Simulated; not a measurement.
Consider Rh(111).

The structure is that after relaxation.

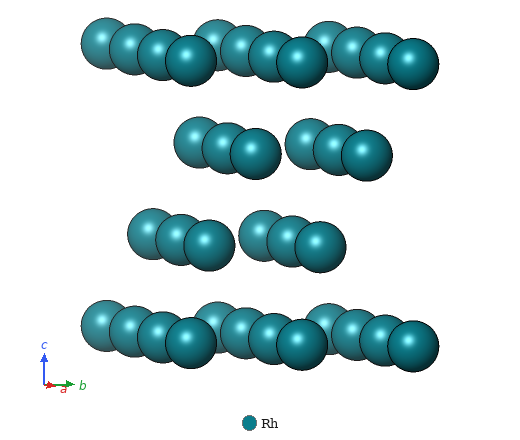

The structure (rhodium blue). 3×2×1 cells are drawn. Some periodic images of atoms are drawn too.

The cell holds 4 atoms: 4 Rh. Its edges and angles: a = 2.687 Å, b = 2.687 Å, c = 24.582 Å, α = 90.0°, β = 90.0°, γ = 60.0°. Vacuum lies along c.

```xyz
4
Lattice="2.6870 0.0000 0.0000 1.3435 2.3270 0.0000 0.0000 0.0000 24.5818" Properties=species:S:1:pos:R:3
Rh    0.0000    0.0000    9.0000
Rh    1.3435    0.7757   11.1939
Rh    2.6870    1.5513   13.3841
Rh    0.0000    0.0000   15.5738
```

Level of theory: plane-wave DFT, PBE, built-in PAW. Settings: cutoff 420 eV, 12×12×1 k-mesh, smearing width 0.1 eV, metal Rh, face 111, adsorbate K, site fcc, 4 layers, coverage 0, PAW set soft 2. Values taken over the cell's volume include its vacuum.

Running mean over 2.194 Å of the planar mean; the ramp of the sawtooth is left out.

Question: What does the calculation give for the electron's electrostatic potential energy less the Fermi level against z?

In the vacuum the potential turns flat, and its height over the Fermi level, 5.17 eV, is the work function of the face beside that plateau.

Electron's electrostatic potential energy less the Fermi level against z:

| z (Å) | electron's electrostatic potential energy less the Fermi level (eV) |
| --- | --- |
| 4 | 5.17 |
| 5 | 5.16 |
| 6 | 5.10 |
| 7 | 4.16 |
| 8 | -5.57 |
| 9 | -12.7 |
| 10 | -13.1 |
| 11 | -13.2 |
| 12 | -13.3 |
| 13 | -13.3 |
| 14 | -13.2 |
| 15 | -13.0 |
| 16 | -11.5 |
| 17 | 0.143 |
| 18 | 4.85 |
| 19 | 5.14 |
| 20 | 5.17 |
| 21 | 5.17 |

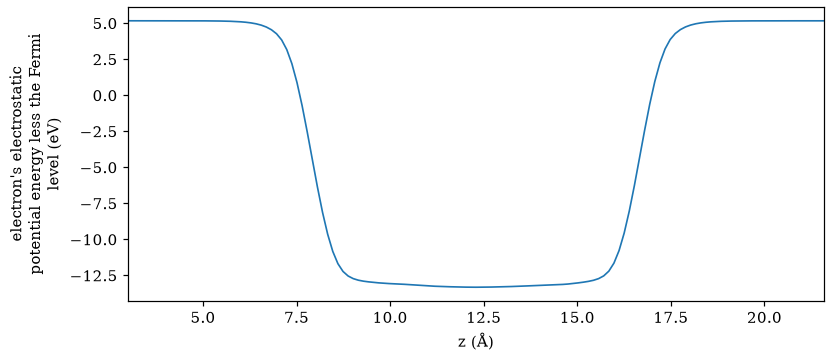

Electron's electrostatic potential energy less the Fermi level, plotted against z.

Measured cost of this study's runs, whether or not they are used above (PBE, cutoff 420 eV), all on 4 threads of Arm Neoverse V1, shared host:

| run | formula | atoms | k-mesh | wall time |
| --- | --- | --- | --- | --- |
| relaxation of atoms | Rh | 4 | 12×12×1 | 8.9 s |
| relaxation of atoms | KRh36 | 37 | 4×4×1 | 10 min |
| relaxation of atoms and DOS | KRh16 | 17 | 6×6×1 | 2.4 min |

[Logs are printed without paths, hosts, clocks, repeated set-up lines and the standing remarks that a program may print on its own settings, such as how far it seeks lower states.]

[Hosts, paths, dates, database ids (printed as entryN), source tags and the programs' standing remarks are cut or masked in the printed files.]

[Maps of the electrostatic potential energy from the program leave out the sawtooth potential of an applied field or a dipole correction, so their vacuum need not be flat; planar profiles and work functions include it.]
